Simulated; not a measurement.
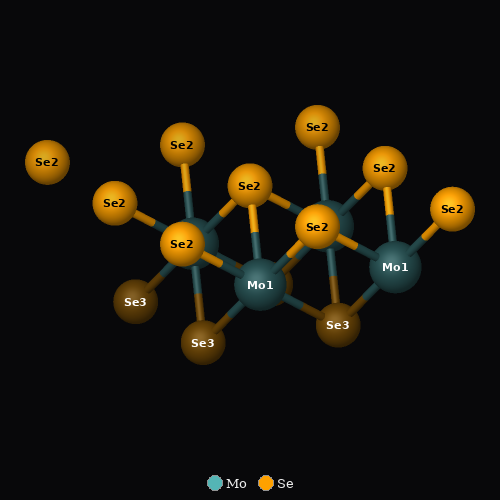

The system is H on a two-dimensional sheet of MoSe₂ of the 1T type (3 atoms of substrate and one adsorbate in a 1 × 1 cell); the picture shows it without the atoms that are moved over the map. 
- H is moved over the surface cell; relaxed at each place: the height of the adsorbate's atoms; substrate rigid; the origin of the map has the adsorbate above Se2.
- Places are given modulo a cell vector. The map is drawn in real space over the plane of the surface.
- The grid has 6 × 6 points; 10 points were computed and 26 follow by symmetry.
- Energies: eV, counted from the lowest grid point.
- At some places the adsorbate sinks to or below the level of the top layer. With one adsorbate in each 1 × 1 cell, its nearest image is 3.2 Å away, so neighbouring adsorbates interact.
- These are results of DFT PBE+D3(BJ), scalar-relativistic, plane waves, PAW, not measurements. Settings: cutoff 420 eV, k-mesh 9×9×1, gaussian smearing 0.1 eV, spin-polarised.

Range: position of H4 along the first surface vector from 0.000 to 0.833; position of H4 along the second surface vector from 0.000 to 0.833.

### What landscape does the calculation give?

The lowest grid point is at a place at or below the level of the top layer, (2/6, 4/6) of the cell vectors. The highest grid point, a threefold hollow over a second-layer Mo atom, (4/6, 2/6) of the cell vectors, lies 0.575 eV above the lowest. At the lowest point the adsorbate has 3 Mo at 1.92 Å as nearest neighbours, at the highest 1 Mo at 1.81 Å. Its relaxed height above the top atom is −1.30 Å at the lowest and 0.07 Å at the highest point.

```
second ↓, first →    0/6    1/6    2/6    3/6    4/6    5/6
              5/6  0.247  0.026  0.037  0.037  0.026  0.247
              4/6  0.129  0.037  0.000  0.037  0.129  0.288
              3/6  0.248  0.037  0.037  0.248  0.478  0.478
              2/6  0.129  0.026  0.129  0.478  0.575  0.478
              1/6  0.247  0.247  0.288  0.478  0.478  0.288
              0/6  0.341  0.247  0.129  0.248  0.129  0.247
```

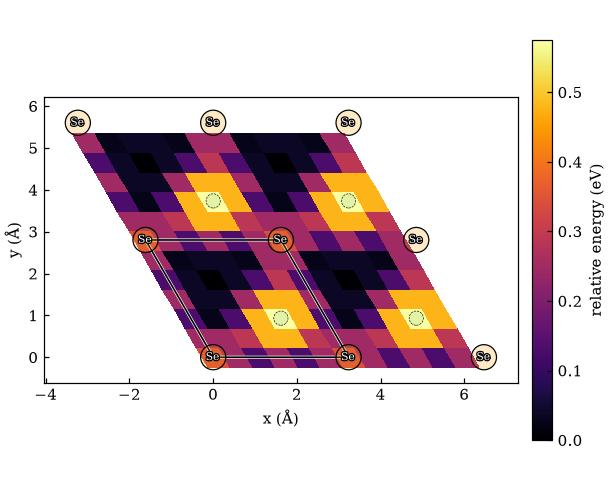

The picture shows one coloured cell a grid point, labelled circles for the atoms of the top layer and small ones for the second layer, the outline of one cell of the 2 × 2 shown.

The whole map (10 points run) took 45 min on 1 thread of Arm Neoverse N1, on a shared host.

PAW datasets: the set soft_1.
